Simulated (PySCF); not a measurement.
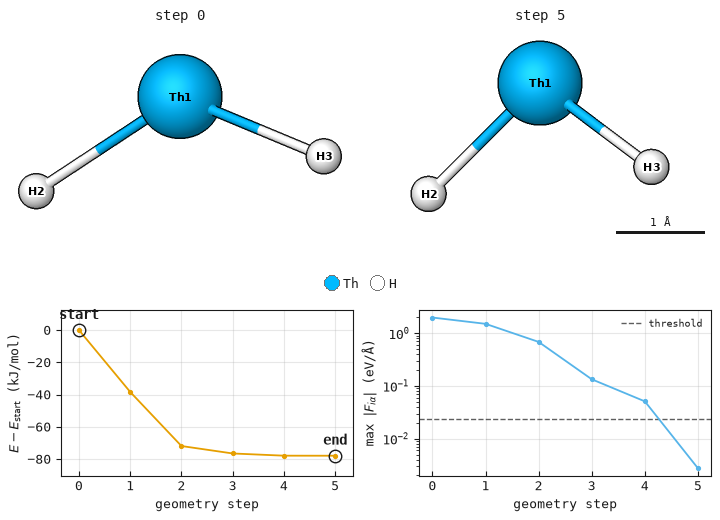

First and last geometry of a relaxation of ThH2 (charge +2), with the history of the run. A ball-and-stick model, seen at a tilt.

Level of theory: PySCF, RKS PBE0, Th Stuttgart RSC 1997 with ECP60, H def2-SVP; non-relativistic Hamiltonian with scalar-relativistic core potentials; density fitting.

The input:
```
mol = gto.M(atom='''
Th     0.00000     0.00000    -0.00776
H      2.01360    -0.00000     0.89334
H     -2.01360     0.00000     0.89334''',
    basis={'Th': 'Stuttgart RSC 1997', 'H': 'def2-SVP'},
    ecp={'Th': 'Stuttgart RSC 1997'},
    charge=2, spin=0)
mf = dft.RKS(mol, xc='PBE0')
mf.grids.atom_grid = (50, 194)  # f atoms: at least (60, 302), unpruned
mf = mf.density_fit()  # Th AutoAux, H def2-universal-JKFIT
mf.conv_tol = 1e-08; mf.max_cycle = 55
mf.kernel(dm0)
# quasi-Newton relaxation in Cartesian coordinates to a largest gradient under 0.00045 Eh/bohr, steps kept in the point group
```

Run as
```bash
OMP_NUM_THREADS=2 python run.py
```

Q: Did the run converge, and what did it change?

A: It converged. The energy falls by 78.0 kJ/mol in 5 geometry steps. The largest force component goes from 2 to 0.0027 eV/Å. The largest moves after the best rigid fit, 0.46 Å, are those of H2 and H3. Largest moves by element: H 0.46 Å, Th 0.16 Å. Near-neighbour distances that change, for instance: Th1–H2 2.206 → 1.930 Å. Bond angles that change, for instance: H2–Th1–H3 131.8° → 107.9°. The run took 17 s on 2 threads of Arm Neoverse V1 (shared host), peak memory 0.61 GiB.
